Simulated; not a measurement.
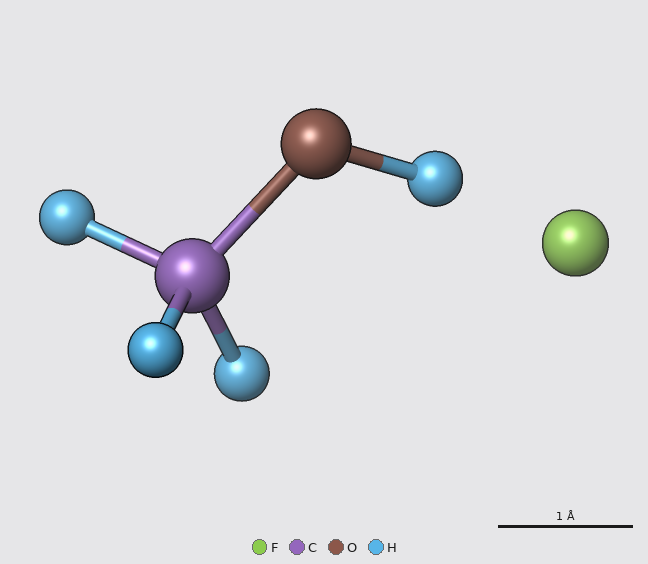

The structure as it stands in the input.

Input file:

```yaml
crystal:
  periodic: [false, false, false]
  atoms:
    - {symbol: F, position_ang: [1.328400, -0.149200, -1.923500]}
    - {symbol: C, position_ang: [-0.520300, 0.086400, 0.490700]}
    - {symbol: O, position_ang: [0.810900, -0.266300, 0.463600]}
    - {symbol: H, position_ang: [-1.148300, -0.746700, 0.865200]}
    - {symbol: H, position_ang: [-0.896200, 0.368500, -0.501100]}
    - {symbol: H, position_ang: [-0.686700, 0.944300, 1.171000]}
    - {symbol: H, position_ang: [1.112300, -0.236900, -0.565800]}
basis:
  gaussian: {orbitals: def2-SVPD}
total_charge: -1
hamiltonian: {xc: pbe, dispersion: d4}
relax: {f_tol: 0.03, max_steps: 250}
```

It was started with:

```sh
dft run in.yaml --threads 2 --pin off --events-out ev --progress --plain --max-ram 5222MiB
```

Output (its end):

```
795 factors; their error is unknown
mean field -5857.23203895 eV, -215.2493072569 hartree, gradient 1.8e-5 eV, S^2 0.000000; 1 other end points of the search recorded, 0 dependent functions left out
the calculation of the forces begins
reference -5857.23207495 eV, -215.2493085797 hartree; 14, 14 occupied and 84, 84 virtual orbitals, 795 factors
Total energy: -5857.30621019 eV, -215.2520329997 hartree
Atom 0 at     1.365062    -0.569760    -1.868095 Å, force     0.000838    -0.004554     0.001159 eV/Å
Atom 1 at    -0.513153     0.155891     0.498456 Å, force    -0.005443     0.016048     0.022071 eV/Å
Atom 2 at     0.863850     0.090853     0.392102 Å, force     0.003823     0.001266    -0.010652 eV/Å
Atom 3 at    -1.014952    -0.850801     0.593155 Å, force     0.001465    -0.005944    -0.004211 eV/Å
Atom 4 at    -1.004503     0.655695    -0.380309 Å, force     0.002797     0.003033     0.000610 eV/Å
Atom 5 at    -0.817105     0.738210     1.407832 Å, force    -0.002047    -0.010229    -0.010532 eV/Å
Atom 6 at     1.120901    -0.219987    -0.643041 Å, force    -0.001434     0.000380     0.001556 eV/Å
Dipole moment:    -0.612549     0.181936     0.550743 e Å
```

Timing: the run behind this (7 atoms in its input) needed 26 s of wall time on 2 threads of Intel Xeon Platinum 8259CL. The host was shared, and the program was a development build.
